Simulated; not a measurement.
# Run report: SnH, single-point calculation

System: SnH (slab, 4 atoms in the cell).
Method: DFT, HSE06 with spin-orbit coupling, plane waves, PAW (unnamed code).

The run did not end well. The geometry comes from this level: r2SCAN.

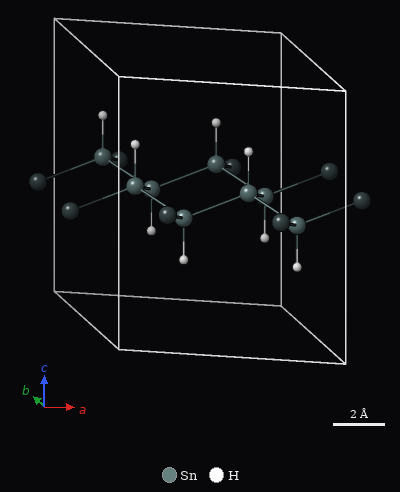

The structure (ball-and-stick view of the 2 × 2 repeat of the cell, with the vacuum cut short, seen slightly off an axis; neighbours outside the cell are drawn fainter).

## The input
```yaml
crystal:
  lattice:
    - [4.6586374065, 0.0, 0.0]
    - [-2.3293187033, 4.0344983411, 0.0]
    - [0.0, 0.0, 32.366933336]
  atoms:
    - { symbol: Sn, position: [0.3333333333, 0.6666666667, 0.3217238519] }
    - { symbol: Sn, position: [0.6666666667, 0.3333333333, 0.2961907276] }
    - { symbol: H, position: [0.3333333333, 0.6666666667, 0.374923629] }
    - { symbol: H, position: [0.6666666667, 0.3333333333, 0.2429909504] }
  periodic: [true, true, false]
kpoints:
  mp_grid: { grid: [6, 6, 1] }
  band_path:
    path: [[0.0, 0.0, 0.0], [0.5, 0.0, 0.0], [0.3333333333, 0.3333333333, 0.0]]
    npoints: 1
hamiltonian:
  xc: hse06
scf:
  occupations: { method: fermi_dirac, width: 0.02 }
  n_extra_bands: 10
magnetization:
  noncollinear: true
  spin_orbit: true
output:
  eigenvalues: true
```

Hardware: 4 threads of Arm Neoverse V2, 24 GiB of memory available, shared host.

Launched with:
```bash
dft run input.yaml --threads 4 --pin off --max-ram 5529MiB --backend cpu --events-out ev --progress --plain --runs-dir out
```

## Log
```
scf.n_extra_bands = 10 over 30 filled bands (N_el = 30.0): the run solves 40 bands
Engine: dft, aarch64-unknown-linux-gnu
Pseudopotentials: kind: paw_fr
Pseudopotential: Sn, paw_fr, valence charge 14, recommended cutoff 420 eV (normal), Sn.paw#standard-fr
Pseudopotential: H, paw_fr, valence charge 1, recommended cutoff 420 eV (normal), H.paw#standard-fr
Functional definition: HSE06
  parameter a = 0.25
  parameter omega = 0.11/bohr
  exchange = pbe_x - a*pbe_x_sr(omega) + a*exact_x_sr(omega)
  correlation = pbe_c
non-collinear run that drives no moment, with spin-orbit: no starting moment large enough to seed its density (crystal.atoms[].spin), no starting occupations that ask for one, no magnetisation constraint and no magnetic field, so the semilocal B_xc is pinned to zero
Crystal: 4 atoms, lattice volume = 608.345 Å³
Basis set: ecut = 420 eV, 11923 PW (Γ)
Bands: 40, of which v1, the nominal top of the filled ones, is band 30 counted from 1 (29 counted from 0)
Symmetry: 12 space group operations + 12 with time reversal
Magnetic group: BNS 164.86 (UNI 1316), of the structure as read, at distance tolerance 8.5e-5 Å
k-points: 7 of 36
Projection manifold: j_resolved (fully-relativistic pseudo-atomic orbitals)
Non-local potential: Sn, projectors of the file, l = 0: 2, l = 1: 4, l = 2: 4, l = 3: 4
Non-local potential: H, projectors of the file, l = 0: 2, l = 1: 2
PAW form: soft (Blöchl's): semilocal exchange-correlation on the pseudo side does not see the compensation charge
PAW frozen core: Sn, regenerated for the run's functional, and the local potential with it (the file was generated under x = pbe(κ = 0.804, μ = 0.2195149727645171), c = pbe(β = 0.06672455060314922))
PAW one-centre angular grid: Sn, 590 points (default); XC on 96 Gauss nodes
PAW one-centre angular grid: H, 110 points (default); XC on 64 Gauss nodes
Initial density: superposition of atomic densities (neutral atoms: chi_scale 0, normalization atom)
Initial wavefunctions: pseudopotential atomic-orbital guess
Functional: x = pbe(κ = 0.804, μ = 0.2195149727645171), c = pbe(β = 0.06672455060314922), warm-up for x = pbe(κ = 0.804, μ = 0.2195149727645171) + 0.25 (exact − pbe) at short range (hse, ω = 0.20786987370883472 Å⁻¹), c = pbe(β = 0.06672455060314922); HSE06 as pw.x's `hse` composes it (authors' and Libxc's form: `xc: wpbeh`)
iter 1 solved again at ethr=6.18e-3 eV; its pass at ethr=1.00e-1 eV (dr2=1.86e0 eV) is discarded
SCF iter   1: F=—  HF=-12084.178933 eV  |F-HF|=—  |Δ(HF+E_count)|=         —  Δρ=1.78e-2  dr2=1.89e0  dr2_m=0.00e0 (ungated)  ethr=6.18e-3  |M|=0.00e0 ∫|m|=0.00e0 μB  |m|>n=0.0e0 m-floor=0.0e0 τ_xc=0.0e0  β_m=0.30  ⟨swp⟩=4.9  Hψ=1677  notcnv=0
preconditioner: auto → none  [insulator: Δε(μ)=0.371 eV  Ē_g=8.562 eV  σ=0.020 eV  W_gap=1.00  n_scr=46 (ndim 8)  ℏωp=4.8 eV  f_vac=0.792  D(μ)=0.00/eV (n_scr^D=0)]
SCF iter   2: F=—  HF=-12083.783013 eV  |F-HF|=—  |Δ(HF+E_count)|=   3.96e-1  Δρ=1.06e-2  dr2=6.51e-1  dr2_m=0.00e0 (ungated)  ethr=6.18e-3  |M|=0.00e0 ∫|m|=0.00e0 μB  |m|>n=0.0e0 m-floor=0.0e0 τ_xc=0.0e0  β_m=0.51  ⟨swp⟩=2.7  Hψ=576  notcnv=0
iter 3 solved again at ethr=2.77e-5 eV; its pass at ethr=2.17e-3 eV (dr2=8.32e-3 eV) is discarded
SCF iter   3: F=—  HF=-12083.618744 eV  |F-HF|=—  |Δ(HF+E_count)|=   1.64e-1  Δρ=1.43e-3  dr2=9.21e-3  dr2_m=0.00e0 (ungated)  ethr=2.77e-5  |M|=0.00e0 ∫|m|=0.00e0 μB  |m|>n=0.0e0 m-floor=0.0e0 τ_xc=0.0e0  β_m=0.57  ⟨swp⟩=6.9  Hψ=1783  notcnv=0  defer=21
SCF iter   4: F=—  HF=-12083.619211 eV  |F-HF|=—  |Δ(HF+E_count)|=   4.67e-4  Δρ=5.39e-4  dr2=1.04e-3  dr2_m=0.00e0 (ungated)  ethr=2.77e-5  |M|=0.00e0 ∫|m|=0.00e0 μB  |m|>n=0.0e0 m-floor=0.0e0 τ_xc=0.0e0  β_m=0.62  ⟨swp⟩=5.7  Hψ=820  notcnv=0  defer=18
SCF iter   5: F=—  HF=-12083.619367 eV  |F-HF|=—  |Δ(HF+E_count)|=   1.56e-4  Δρ=1.26e-4  dr2=5.85e-5  dr2_m=0.00e0 (ungated)  ethr=3.48e-6  |M|=0.00e0 ∫|m|=0.00e0 μB  |m|>n=0.0e0 m-floor=0.0e0 τ_xc=0.0e0  β_m=0.65  ⟨swp⟩=4.9  Hψ=794  notcnv=0  defer=8
SCF iter   6: F=-12083.619378 eV  HF=-12083.619382 eV  |F-HF|=4.05e-6  |Δ(HF+E_count)|=   1.51e-5  Δρ=2.63e-5  dr2=5.27e-6  dr2_m=0.00e0 (ungated)  ethr=1.95e-7  |M|=0.00e0 ∫|m|=0.00e0 μB  |m|>n=0.0e0 m-floor=0.0e0 τ_xc=0.0e0  ⟨swp⟩=4.1  Hψ=649  notcnv=0  defer=4
SCF 1 stopped early in 6 iterations: F = -12083.619378 eV  dr2 = 5.27e-6
  greatest PAW one-centre occupation: 0.990 electrons in one spin orbital (limit 2), on the Sn atom at site 0 (counted from 0), in its partial waves of l = 2
Projection manifold: j_resolved (fully-relativistic pseudo-atomic orbitals)
Initial density: handed on by an earlier stage of this run
Initial wavefunctions: those handed on with the density
Functional: x = pbe(κ = 0.804, μ = 0.2195149727645171) + 0.25 (exact − pbe) at short range (hse, ω = 0.20786987370883472 Å⁻¹), c = pbe(β = 0.06672455060314922); HSE06 as pw.x's `hse` composes it (authors' and Libxc's form: `xc: wpbeh`)
Exchange kernel: α = 0.2500, screened, ω = 0.2079 Å⁻¹, Wigner–Seitz truncation, v(0) = 1046.9205 eV·Å³, q-mesh 6×6×1, nearest image of the exchange supercell L = 27.95 Å, pair-density grid 27×27×225, without the augmentation charges, whose exchange is taken in its separable form (the finest that the files' search goes to), smooth part of the exact exchange by density-matrix convolution
Frozen-core exchange: fock
SCF iter   1: F=—  HF=-12083.698429 eV  |F-HF|=—  |Δ(HF+E_count)|=         —  Δρ=1.82e-3  dr2=9.51e-3  dr2_m=0.00e0 (ungated)  ethr=1.76e-7  |M|=0.00e0 ∫|m|=0.00e0 μB  |m|>n=0.0e0 m-floor=0.0e0 τ_xc=0.0e0  β_m=0.30  ⟨swp⟩=19.3  Hψ=2120  notcnv=11
preconditioner: auto → none  [insulator: Δε(μ)=0.841 eV  Ē_g=9.307 eV  σ=0.020 eV  W_gap=1.00  n_scr=46 (ndim 8)  ℏωp=4.8 eV  f_vac=0.816  D(μ)=0.00/eV (n_scr^D=0)]
SCF iter   2: F=—  HF=-12083.696804 eV  |F-HF|=—  |Δ(HF+E_count)|=   1.63e-3  Δρ=7.83e-4  dr2=2.89e-3  dr2_m=0.00e0 (ungated)  ethr=1.76e-7  |M|=0.00e0 ∫|m|=0.00e0 μB  |m|>n=0.0e0 m-floor=0.0e0 τ_xc=0.0e0  β_m=0.46  ⟨swp⟩=5.0  Hψ=1026  notcnv=0  defer=2
SCF iter   3: F=—  HF=-12083.696199 eV  |F-HF|=—  |Δ(HF+E_count)|=   6.05e-4  Δρ=1.12e-4  dr2=7.37e-4  dr2_m=0.00e0 (ungated)  ethr=1.76e-7  |M|=0.00e0 ∫|m|=0.00e0 μB  |m|>n=0.0e0 m-floor=0.0e0 τ_xc=0.0e0  β_m=0.64  ⟨swp⟩=4.4  Hψ=1006  notcnv=0  defer=2
SCF iter   4: F=—  HF=-12083.702868 eV  |F-HF|=—  |Δ(HF+E_count)|=   6.67e-3  Δρ=2.13e-4  dr2=1.37e-4  dr2_m=0.00e0 (ungated)  ethr=1.76e-7  |M|=0.00e0 ∫|m|=0.00e0 μB  |m|>n=0.0e0 m-floor=0.0e0 τ_xc=0.0e0  β_m=0.64  ⟨swp⟩=5.3  Hψ=1136  notcnv=0  defer=4
SCF iter   5: F=—  HF=-12083.702835 eV  |F-HF|=—  |Δ(HF+E_count)|=   3.32e-5  Δρ=1.67e-5  dr2=1.34e-5  dr2_m=0.00e0 (ungated)  ethr=1.76e-7  |M|=0.00e0 ∫|m|=0.00e0 μB  |m|>n=0.0e0 m-floor=0.0e0 τ_xc=0.0e0  β_m=0.73  ⟨swp⟩=3.3  Hψ=664  notcnv=0  defer=4
SCF iter   6: F=-12083.702940 eV  HF=-12083.702941 eV  |F-HF|=7.36e-7  |Δ(HF+E_count)|=   1.06e-4  Δρ=2.66e-5  dr2=2.50e-6  dr2_m=0.00e0 (ungated)  ethr=4.08e-9  |M|=0.00e0 ∫|m|=0.00e0 μB  |m|>n=0.0e0 m-floor=0.0e0 τ_xc=0.0e0  ⟨swp⟩=5.4  Hψ=1183  notcnv=0  defer=6
SCF 2 stopped early in 6 iterations: F = -12083.702940 eV  dr2 = 2.50e-6
hybrid outer 1: dexx = +7.527e-3 eV, tail = 4.26e-5 eV
Projection manifold: j_resolved (fully-relativistic pseudo-atomic orbitals)
Exchange kernel: α = 0.2500, screened, ω = 0.2079 Å⁻¹, Wigner–Seitz truncation, v(0) = 1046.9205 eV·Å³, q-mesh 6×6×1, nearest image of the exchange supercell L = 27.95 Å, pair-density grid 27×27×225, without the augmentation charges, whose exchange is taken in its separable form (the finest that the files' search goes to), smooth part of the exact exchange by density-matrix convolution
Frozen-core exchange: fock
SCF iter   1: F=—  HF=-12083.702816 eV  |F-HF|=—  |Δ(HF+E_count)|=         —  Δρ=7.01e-6  dr2=3.49e-7  dr2_m=0.00e0 (ungated)  ethr=7.09e-7  |M|=0.00e0 ∫|m|=0.00e0 μB  |m|>n=0.0e0 m-floor=0.0e0 τ_xc=0.0e0  β_m=0.30  ⟨swp⟩=7.7  Hψ=734  notcnv=0
preconditioner: auto → none  [insulator: Δε(μ)=0.905 eV  Ē_g=9.315 eV  σ=0.020 eV  W_gap=1.00  n_scr=46 (ndim 8)  ℏωp=4.8 eV  f_vac=0.817  D(μ)=0.00/eV (n_scr^D=0)]
SCF iter   2: F=—  HF=-12083.702817 eV  |F-HF|=—  |Δ(HF+E_count)|=   7.71e-7  Δρ=5.07e-6  dr2=1.74e-7  dr2_m=0.00e0 (ungated)  ethr=1.05e-9  |M|=0.00e0 ∫|m|=0.00e0 μB  |m|>n=0.0e0 m-floor=0.0e0 τ_xc=0.0e0  β_m=0.65  ⟨swp⟩=5.7  Hψ=924  notcnv=0
SCF iter   3: F=—  HF=-12083.702817 eV  |F-HF|=—  |Δ(HF+E_count)|=   1.06e-8  Δρ=3.41e-6  dr2=1.45e-7  dr2_m=0.00e0 (ungated)  ethr=4.67e-10  |M|=0.00e0 ∫|m|=0.00e0 μB  |m|>n=0.0e0 m-floor=0.0e0 τ_xc=0.0e0  β_m=0.57  ⟨swp⟩=4.3  Hψ=659  notcnv=0
iter 4 solved again at ethr=3.67e-11 eV; its pass at ethr=3.72e-10 eV (dr2=1.10e-8 eV) is discarded
SCF iter   4: F=-12083.702817 eV  HF=-12083.702817 eV  |F-HF|=5.04e-9  |Δ(HF+E_count)|=   3.95e-8  Δρ=1.14e-6  dr2=5.27e-8  dr2_m=0.00e0 (ungated)  ethr=3.67e-11  |M|=0.00e0 ∫|m|=0.00e0 μB  |m|>n=0.0e0 m-floor=0.0e0 τ_xc=0.0e0  ⟨swp⟩=5.1  Hψ=1260  notcnv=0  defer=24
eigensolver tolerance schedule: the retry pair's looser diagonalisation over-reported the residual by 0.19 of it (diagonalisation noise at 0.21 of the residual, at the tolerance the schedule requests for it); recorded, not acted on — ethr = c·dr2/N_el stays at c = 1.0e-1
SCF 3 converged in 4 iterations: F = -12083.702817 eV  dr2 = 5.27e-8
```

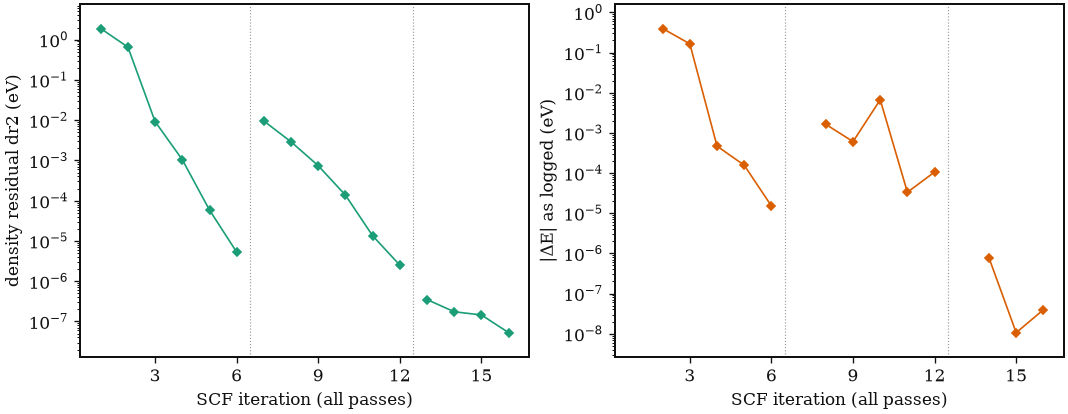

Convergence of the self-consistent field: density residual dr2 and size of the energy change against the SCF iteration. The run starts with a semilocal functional; after that each stretch between dotted lines is one SCF of the hybrid functional between two exact rebuilds of the exchange operator by the outer loop. Early passes are stopped at a loose threshold. The passes take 6, 6 and 4 iterations.

```
  greatest PAW one-centre occupation: 0.990 electrons in one spin orbital (limit 2), on the Sn atom at site 1 (counted from 0), in its partial waves of l = 2
```

## Outcome

| quantity | value |
| --- | --- |
| outcome | stopped at the time limit |
| wall time | 13 min (CPU time 50 min) |
| peak memory | 3.8 GiB |

## What went wrong

The run was cut off by its time limit, so the output is incomplete.
